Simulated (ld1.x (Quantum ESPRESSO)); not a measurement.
Ld1.x (Quantum ESPRESSO) 7.5 input:

```
 &input
   title='Al', zed=13., rel=2, dft='BP', iswitch=3,
   config='[Ne] 3s1 3p0', rel_dist='average'
 /
 &inputp
   pseudotype=3, tm=.true., lloc=-2, rcloc=1.95,
   nlcc=.true., new_core_ps=.true., rcore=1.00,
   which_augfun='PSQ', rmatch_augfun_nc=.true.
 /
4
3S  1  0   1.00   0.00  1.45  2.05  0.0
3S  1  0   0.00   0.45  1.45  2.05  0.0
3P  2  1   0.00   0.00  1.15  1.55  0.0
3P  2  1   0.00   0.25  1.15  1.55  0.0
 &test
   configts(1)='3s1 3p0'
 /
```

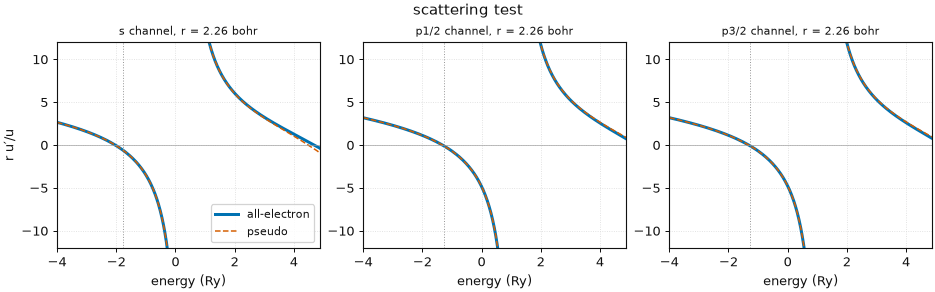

Logarithmic derivatives r u′/u at the test radius against energy, all-electron atom (solid) and pseudo-atom (dashed). Here u = r R(r). The dotted line marks the reference energy of the channel.

Where are the poles, the energies at which the radial function vanishes at the test radius?

Answer. s: all-electron at 0.3 Ry, pseudo at 0.3 Ry; p1/2: all-electron at 1.2 Ry, pseudo at 1.2 Ry; p3/2: all-electron at 1.2 Ry, pseudo at 1.2 Ry.

At which energies does the logarithmic derivative pass through zero?

Answer. s: all-electron -2.0 and 4.7 Ry, pseudo -2.0 and 4.5 Ry; p1/2: all-electron -1.3 Ry, pseudo -1.3 Ry; p3/2: all-electron -1.3 Ry, pseudo -1.3 Ry.

What does the plot say about ghosts?

Answer. The plot shows none: pseudo and all-electron curves have the same branches in all channels drawn. The separate test gives: ghost states below the valence levels: p1/2 at -88.9 eV, p3/2 at -88.0 eV. The bound ghosts lie below the range of the plot.

The run behind this took 1 s on one thread (processor not recorded).
